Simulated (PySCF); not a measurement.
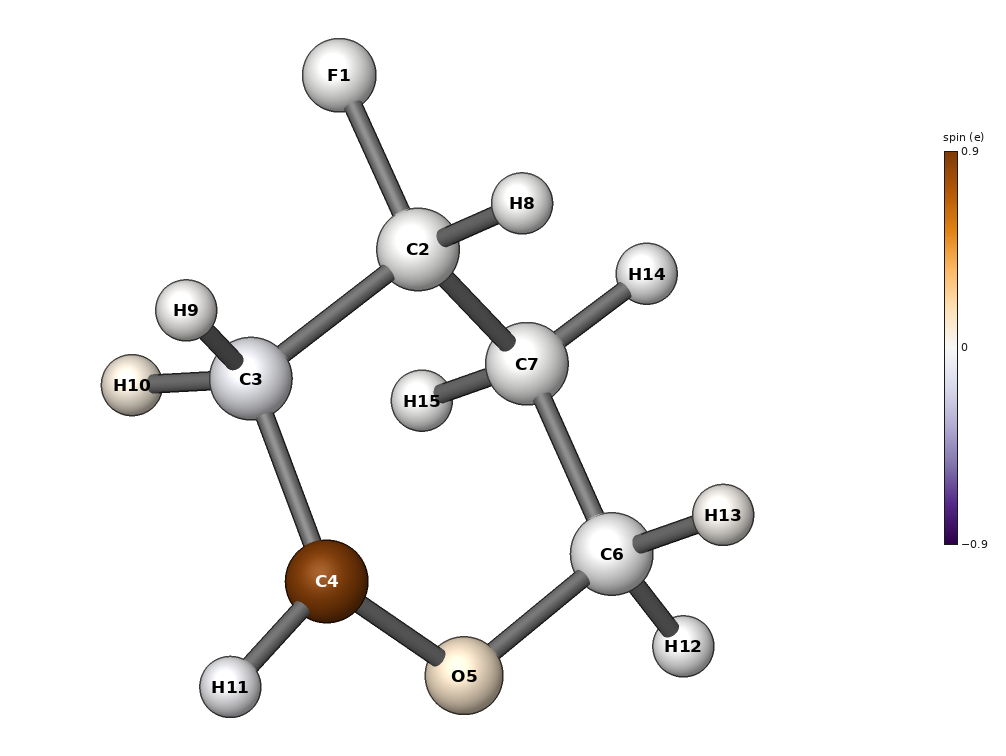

Atoms are coloured by their Mulliken spin populations. State: neutral, doublet. The geometry was computed by an optimisation with GFN2-xTB. No frequency run is at hand to confirm it as a minimum. Method: UKS B3LYP, pcH-1 on C F H O, non-relativistic (PySCF 2.14.0).

Question: Which atom carries the largest spin population?

Answer: C4 (0.88 e).

Question: Which atom has the lowest spin population?

Answer: C3 (−0.06 e); a negative value comes from spin polarisation.

Give the Mulliken spin populations atom by atom.

| atom | value (e) |
| --- | --- |
| F1 | 0.00 |
| C2 | 0.01 |
| C3 | −0.06 |
| C4 | 0.88 |
| O5 | 0.11 |
| C6 | −0.01 |
| C7 | 0.00 |
| H8 | 0.00 |
| H9 | 0.01 |
| H10 | 0.07 |
| H11 | −0.04 |
| H12 | 0.00 |
| H13 | 0.02 |
| H14 | 0.00 |
| H15 | 0.00 |

Mulliken values depend strongly on the basis set.

Time and hardware: the PySCF run behind this (15 atoms in its input) needed 60 s (wall time) on one thread of Arm Neoverse V1, with a peak memory of 1 GiB. The host was shared with other jobs.
